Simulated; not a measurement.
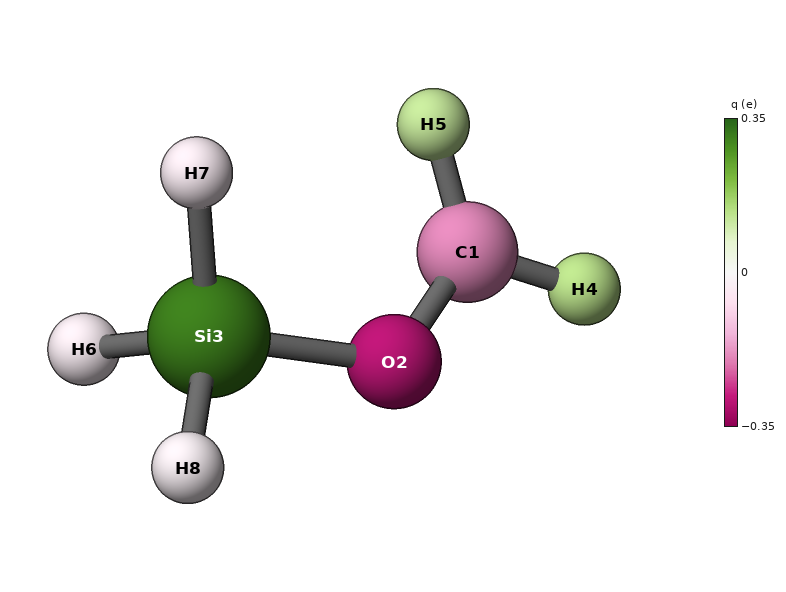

Atoms are coloured by their Mulliken charges. Charge 0, doublet. The geometry was computed by an optimisation with PBE0-D4/def2-TZVP. Level of theory: UKS PBE0-D4/def2-TZVP.

Question: Which atom carries the highest charge (most positive or least negative)?

Answer: Si3 (0.30 e).

Question: And the lowest?

Answer: O2 (−0.29 e).

List the Mulliken charges.

```
atom  value (e)
  C1      −0.19
  O2      −0.29
 Si3       0.30
  H4       0.13
  H5       0.12
  H6      −0.03
  H7      −0.03
  H8      −0.02
```

Mulliken values depend strongly on the basis set and can even reverse the polarity of a bond.

The PBE0-D4/def2-TZVP relaxation behind this (8 atoms in its input) took 14 s (wall time) on 4 threads of Arm Neoverse V1. The host was shared, so the time is rough. The program was a development build.
